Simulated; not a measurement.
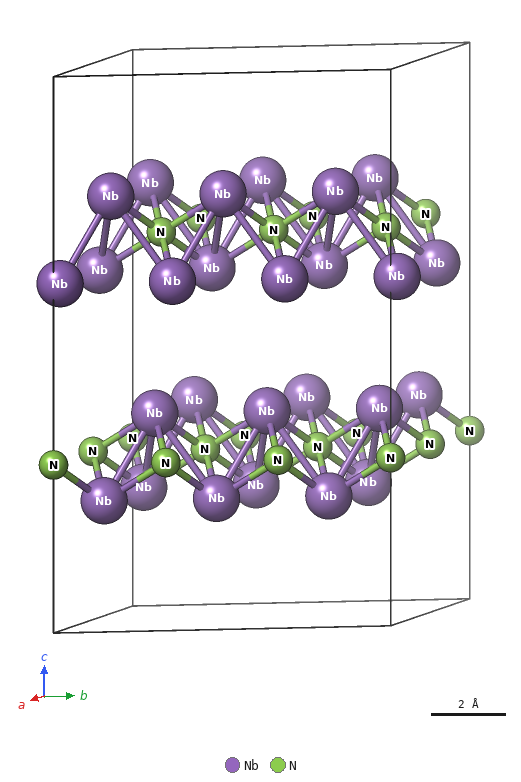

Fig. 1: The structure as given in the input (ball-and-stick view of the 2 × 3 repeat of the cell, with the vacuum cut short, seen slightly off an axis).

**Nb₂N: single-point calculation**

- system: Nb₂N (slab, 6 atoms in the cell)
- method: DFT PBE+D3(BJ), scalar-relativistic, plane waves, PAW, PAW set soft_1, no spin polarisation

Figures and captions count atoms from 1; the log counts them from 0 in places.

**The input**
```yaml
crystal:
  lattice:
    - [3.1149508251, 0.0, 0.0]
    - [-1.5574754126, 2.6976265461, 0.0]
    - [0.0, 0.0, 22.0289403215]
  atoms:
    - { symbol: Nb, position: [0.3333333333, 0.6666666667, 0.3070719727] }
    - { symbol: Nb, position: [0.6666666667, 0.3333333333, 0.2042767348] }
    - { symbol: "N", position: [0.0, 0.0, 0.2556743537] }
    - { symbol: Nb, position: [0.5, 1.3333333333, 0.5823675644] }
    - { symbol: Nb, position: [0.8333333333, 1.0, 0.4795723265] }
    - { symbol: "N", position: [0.1666666667, 0.6666666667, 0.5309699455] }
basis:
  ecutwfc: 420
kpoints:
  mp_grid: { grid: [12, 12, 1] }
hamiltonian:
  xc: pbe
  pseudopotentials: { kind: paw, paw: { folder: soft_1 } }
  dispersion: d3bj
scf:
  occupations: { method: gaussian, width: 0.1 }
output:
  forces: true
  eigenvalues: true
efield:
  axis: 3
  dipole_correction: true
  ramp_width: 0.04
```

Launched with:
```bash
dft run input.yaml --threads 1 --pin off --max-ram 3072MiB --backend cpu --events-out ev --progress --plain --runs-dir out
```

**What the program printed**
```
Engine: dft, x86_64-unknown-linux-gnu
Pseudopotentials: kind: paw
Pseudopotential: Nb, paw, valence charge 13, recommended cutoff 420 eV (normal), [file]
Pseudopotential: N, paw, valence charge 5, recommended cutoff 420 eV (normal), [file]
Functional definition: PBE
  parameter kappa = 0.804
  parameter beta = 0.06672455060314922
  exchange = pbe_x(kappa = kappa, mu = beta*pi^2/3)
  correlation = pbe_c(beta = beta)
Crystal: 6 atoms, lattice volume = 185.109 Å³
Basis set: ecut = 420 eV, 3577 PW (Γ), exchange–correlation on 48×48×300 points (8 copies of the dense FFT grid, shifted against one another)
Bands: 38, of which v1, the nominal top of the filled ones, is band 31 counted from 1 (30 counted from 0)
Symmetry: 1 space group operations
k-points: 74 of 144 (time reversal used)
Non-local potential: Nb, projectors of the file, l = 0: 3, l = 1: 2, l = 2: 2, l = 3: 1
Non-local potential: N, projectors of the file, l = 0: 2, l = 1: 2, l = 2: 1
PAW form: soft (Blöchl's): semilocal exchange-correlation on the pseudo side does not see the compensation charge
PAW one-centre angular grid: Nb, 590 points (default); XC on 64 Gauss nodes
PAW one-centre angular grid: N, 110 points (default); XC on 64 Gauss nodes
Initial density: superposition of atomic densities (neutral atoms: chi_scale 0, normalization atom)
Initial wavefunctions: pseudopotential atomic-orbital guess
Functional: x = pbe(κ = 0.804, μ = 0.2195149727645171), c = pbe(β = 0.06672455060314922)
SCF iter   1: F=—  HF=-18988.535574 eV  |F-HF|=—  |Δ(HF+E_count)|=         —  Δρ=1.10e-1  dr2=3.85e1  ethr=3.10e-3  p=-0.000 e·Å  D=-6.96e-9 V/Å  ΔV_dip=0.00 eV  dr2_dipole=3.11e-11  V_vac-E_F(+/−)=5.76/5.76 eV  ⟨swp⟩=7.6  Hψ=14055  notcnv=0
efield: sawtooth ramp at fractional position 0.8733 (placed from the atoms, in the widest stretch of the axis that holds none; the zero of the levels goes with the place), width 0.0400; the density the first Hamiltonian is built on has a dipole p = -0.000 e·Å; the dipole correction subtracts the counter field D = -6.96e-9 V/Å, which shifts the + side's vacuum level by +0.00 eV against the − side's; the planar-averaged density in the ramp window peaks in size at 3.3e-6 e/Å³
preconditioner: auto → LDOS  [metal: Δε(μ)=0.011 eV  Ē_g=6.609 eV  σ=0.100 eV  W_gap=0.06  n_scr=14 (ndim 8)  ℏωp=13.9 eV  f_vac=0.434  D(μ)=6.32/eV (n_scr^D=58)  β→1.0]
SCF iter   2: F=—  HF=-18980.043977 eV  |F-HF|=—  |Δ(HF+E_count)|=    8.49e0  Δρ=3.80e-2  dr2=5.50e0  ethr=3.10e-3  p=-0.000 e·Å  D=-4.63e-5 V/Å  ΔV_dip=0.00 eV  dr2_dipole=3.02e-6  V_vac-E_F(+/−)=5.08/5.08 eV  ⟨swp⟩=4.6  Hψ=7936  notcnv=0  defer=86
SCF iter   3: F=—  HF=-18979.966572 eV  |F-HF|=—  |Δ(HF+E_count)|=   7.74e-2  Δρ=1.69e-2  dr2=1.02e0  ethr=3.10e-3  p=0.000 e·Å  D=9.07e-6 V/Å  ΔV_dip=-0.00 eV  dr2_dipole=2.76e-6  V_vac-E_F(+/−)=4.56/4.56 eV  ⟨swp⟩=3.3  Hψ=5958  notcnv=0  defer=87
SCF iter   4: F=—  HF=-18979.793437 eV  |F-HF|=—  |Δ(HF+E_count)|=   1.73e-1  Δρ=3.66e-3  dr2=6.30e-2  ethr=1.65e-3  p=0.000 e·Å  D=4.67e-6 V/Å  ΔV_dip=-0.00 eV  dr2_dipole=1.70e-7  V_vac-E_F(+/−)=4.58/4.58 eV  ⟨swp⟩=2.5  Hψ=5496  notcnv=0  defer=100
SCF iter   5: F=—  HF=-18979.788185 eV  |F-HF|=—  |Δ(HF+E_count)|=   5.25e-3  Δρ=1.28e-3  dr2=2.81e-3  ethr=1.02e-4  p=-0.000 e·Å  D=-2.10e-6 V/Å  ΔV_dip=0.00 eV  dr2_dipole=1.18e-11  V_vac-E_F(+/−)=4.65/4.65 eV  ⟨swp⟩=3.1  Hψ=5366  notcnv=0  defer=100
SCF iter   6: F=—  HF=-18979.788980 eV  |F-HF|=—  |Δ(HF+E_count)|=   7.95e-4  Δρ=2.51e-4  dr2=9.12e-5  ethr=4.54e-6  p=-0.000 e·Å  D=-6.57e-7 V/Å  ΔV_dip=0.00 eV  dr2_dipole=6.48e-10  V_vac-E_F(+/−)=4.62/4.62 eV  ⟨swp⟩=2.7  Hψ=5087  notcnv=0  defer=100
SCF iter   7: F=—  HF=-18979.788907 eV  |F-HF|=—  |Δ(HF+E_count)|=   7.32e-5  Δρ=7.35e-5  dr2=2.75e-5  ethr=1.47e-7  p=-0.000 e·Å  D=-1.34e-6 V/Å  ΔV_dip=0.00 eV  dr2_dipole=1.34e-10  V_vac-E_F(+/−)=4.61/4.61 eV  ⟨swp⟩=2.2  Hψ=4950  notcnv=0  defer=100
SCF iter   8: F=—  HF=-18979.788906 eV  |F-HF|=—  |Δ(HF+E_count)|=   8.44e-7  Δρ=1.41e-5  dr2=4.29e-7  ethr=4.43e-8  p=0.000 e·Å  D=4.39e-7 V/Å  ΔV_dip=-0.00 eV  dr2_dipole=3.50e-11  V_vac-E_F(+/−)=4.61/4.61 eV  ⟨swp⟩=2.9  Hψ=5101  notcnv=0  defer=100
SCF iter   9: F=-18979.788906 eV  HF=-18979.788906 eV  |F-HF|=2.11e-8  |Δ(HF+E_count)|=   3.43e-7  Δρ=4.46e-6  dr2=4.17e-8  ethr=1.61e-10  p=-0.000 e·Å  D=-1.78e-7 V/Å  ΔV_dip=0.00 eV  dr2_dipole=8.35e-12  V_vac-E_F(+/−)=4.61/4.61 eV  ⟨swp⟩=16.1  Hψ=16306  notcnv=0
SCF 1 converged in 9 iterations: F = -18979.788906 eV  dr2 = 4.17e-8
  greatest PAW one-centre occupation: 0.998 electrons in one spin orbital (limit 2), on the Nb atom at site 1 (counted from 0), in its partial waves of l = 0
```

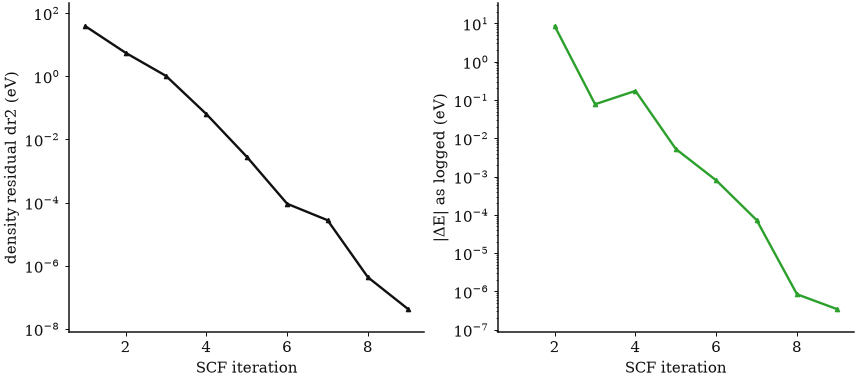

Fig. 2: Convergence of the self-consistent field: density residual dr2 and size of the energy change against the SCF iteration. The residual falls at every step.

```
SCF converged after 9 iterations
Free energy (F): -18979.788906 eV
Harris-Foulkes:  -18979.788906 eV  (|F-HF|=2.11e-8)
Internal energy: -18979.769257 eV  (E = F + TS)
E sigma→0 (E₀):  -18979.779082 eV
Entropy (-TS):   -0.019649 eV (-3.275 meV/atom)
Fermi energy:    5.735614 eV
Dipole field:    D = 0.000004 V/Å  (p = 0.000004 e·Å, saw-weighted, corrected)
Work function:   Φ+ = 4.6123 eV   Φ− = 4.6125 eV
Levels:          The Fermi level and band energies are counted from a zero that moves with the ramp; work functions are not
--- Per-component energies (eV) ---
  E_band       = -1012.442415
  E_kinetic    = 1747.941476
  E_local      = -41458.485648  (includes V_loc(G=0)·N_el)
  E_nonlocal   = 447.656436
  E_hartree    = 19854.901291
  E_xc         = -779.249260
  E_vxc        = -950.076172  (∫ρ·V_xc dr)
  E_paw        = -12583.777377  (= ΣΔE_a)
  E_vpaw       = -509.268233  (= ΣTr[D̂ρ^β])
  E_aug_tail   = 0.001897  (compensation charges beyond the density's cutoff)
  E_efield     = 0.000000  (sawtooth field / dipole correction)
  E_vefield    = 0.000000  (∫n·V_field dr)
  E_ewald      = 13793.527722
  E_disp       = -2.285795  (pairwise vdW)
  E_smearing   = -0.019649  (= −TS)
  E_closure    = -0.000000  (closes the sum)
  Σ components = -18979.788906   (vs F -18979.788906, Δ=0.00e0)
--- Forces (eV/Å), atoms counted from 1 ---
  atom   1  Nb    -0.04615015    -0.04592625     1.32227690
  atom   2  Nb     0.00944489     0.00783535    -0.21618953
  atom   3  N      0.01647682    -0.02023091     0.12262058
  atom   4  Nb    -0.00944491    -0.00783529     0.21620211
  atom   5  Nb     0.04614984     0.04592633    -1.32229152
  atom   6  N     -0.01647601     0.02023091    -0.12262108
  max |Σ_I F_I| component: 2.53e-6 eV/Å
--- Band table (eV; the first three rows and the last of 74) ---
  k-point 0: bands = ["-49.8740", "-49.8736", "-49.7133", "-49.7130", "-26.5149", "-26.5075", "-25.6067", "-25.6066", "-25.6024", "-25.5991", "-25.5991", "-25.5927", "-25.4818", "-25.4817", "-25.4762", "-25.4759", "-10.7575", "-10.7506", "-2.0590", "-2.0365", "-0.7708", "-0.7703", "-0.7700", "-0.7683", "3.0830", "4.2718", "4.5401", "4.7788", "4.7851", "4.7916", "4.7976", "5.0470", "5.0588", "6.6869", "6.6986", "6.7140", "6.7213", "7.1369"]
  k-point 1: bands = ["-49.8660", "-49.8656", "-49.7101", "-49.7098", "-26.5026", "-26.4956", "-25.6903", "-25.6869", "-25.6238", "-25.6236", "-25.5728", "-25.5677", "-25.5160", "-25.5151", "-25.4818", "-25.4817", "-10.7252", "-10.7191", "-1.9061", "-1.8852", "-0.8953", "-0.8804", "-0.7361", "-0.7352", "3.2125", "4.3066", "4.3253", "4.5026", "4.7064", "4.9112", "4.9222", "5.1050", "5.1219", "6.0851", "6.2751", "6.6332", "6.6525", "7.3913"]
  k-point 2: bands = ["-49.8435", "-49.8432", "-49.7016", "-49.7013", "-26.4719", "-26.4665", "-25.8461", "-25.8430", "-25.6734", "-25.6732", "-25.6281", "-25.6272", "-25.5614", "-25.5560", "-25.4925", "-25.4924", "-10.6498", "-10.6460", "-1.5478", "-1.5258", "-1.1033", "-1.0748", "-0.6553", "-0.6549", "3.3501", "3.6859", "3.8078", "4.5992", "4.6562", "4.9638", "5.2109", "5.2642", "5.2749", "5.9977", "6.3047", "6.7061", "6.7293", "7.3884"]
  k-point 73: bands = ["-49.7357", "-49.7353", "-49.6818", "-49.6816", "-26.5322", "-26.5308", "-26.3557", "-26.3524", "-25.8435", "-25.8428", "-25.8370", "-25.8366", "-25.6628", "-25.6560", "-25.5564", "-25.5558", "-10.5301", "-10.5291", "-1.7280", "-1.6958", "-0.5330", "-0.5271", "-0.2949", "-0.2877", "2.0894", "2.1374", "4.8560", "5.4808", "5.5326", "6.0416", "6.5143", "6.9842", "7.1937", "7.4467", "7.5242", "7.6785", "7.7168", "7.8984"]
```

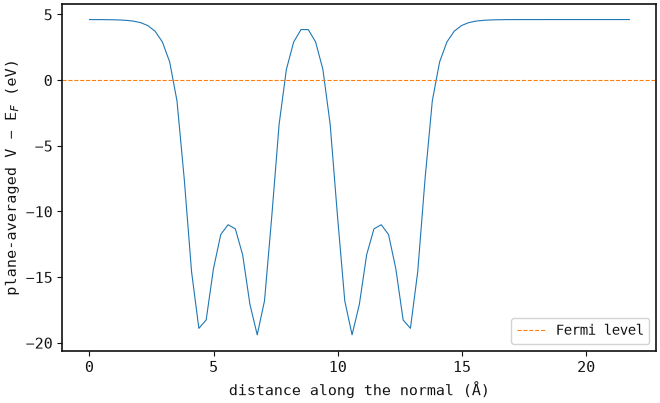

Fig. 3: Plane average of the electrostatic potential energy of an electron across the cell, from the Fermi level. The vacuum level lies 4.61 eV above the Fermi level.

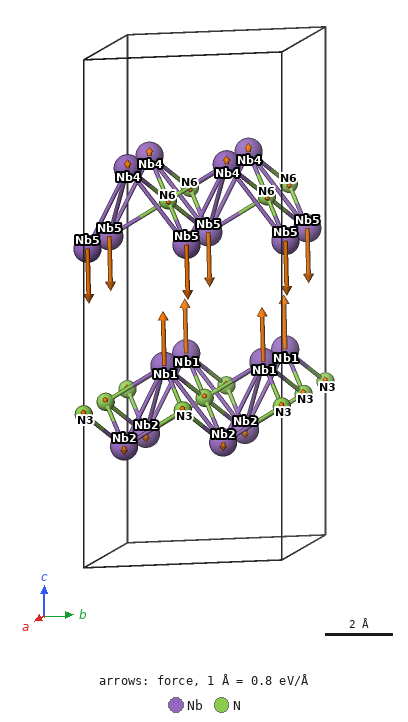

Fig. 4: Forces on the atoms as orange arrows (ball-and-stick view of the 2 × 2 repeat of the cell, with the vacuum cut short, seen slightly off an axis; atoms are numbered from 1 in the order of the input). The largest act on Nb1, Nb5 (1.32 eV/Å). The geometry is not a stationary point of this energy.

**Key numbers**

| quantity | value |
| --- | --- |
| outcome | converged |
| electrons treated | 62 |
| free energy | −18979.7889 eV |
| work function, top face | 4.61 eV |
| work function, bottom face | 4.61 eV |
| Fermi energy | 5.736 eV |
| gap on the k-point mesh | none (metallic) |
| work function (upper face) | 4.61 eV |
| largest force (length of the vector) | 1.324 eV/Å |
| hardware | 1 thread of Intel Xeon (Granite Rapids), 32 GiB of memory available, shared host |
| wall time | 29 s |
| peak memory | 0.64 GiB |
